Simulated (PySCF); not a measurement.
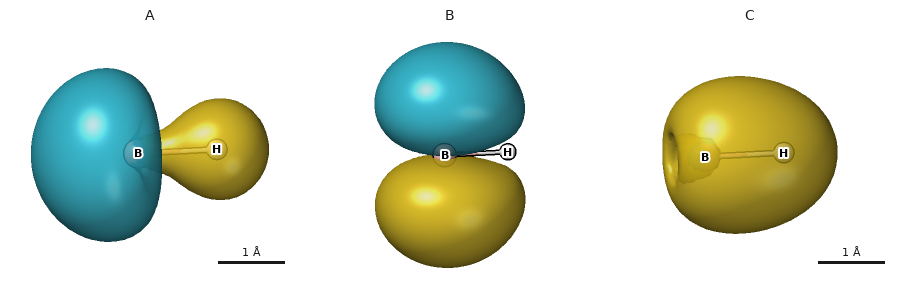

Figure 1: BH. Three frontier orbitals, each drawn at the value that holds 80 % of its norm (yellow and cyan are the two phases), in no order; of a degenerate pair one member is drawn.

Computed with PBE0/cc-pVTZ(-PP), non-relativistic Hamiltonian with scalar-relativistic core potentials where named, at a bond length of 1.242 Å in PySCF 2.14.0.

Q: Name the orbitals and rank them from lowest to highest energy.

A: Orbital C: σ, occupied, −13.51 eV; shared between the atoms (B 65 %, H 35 %).
Orbital A: σ, occupied, −6.66 eV; mainly on B (90 %).
Orbital B: π, empty, −2.31 eV; mainly on B (100 %).
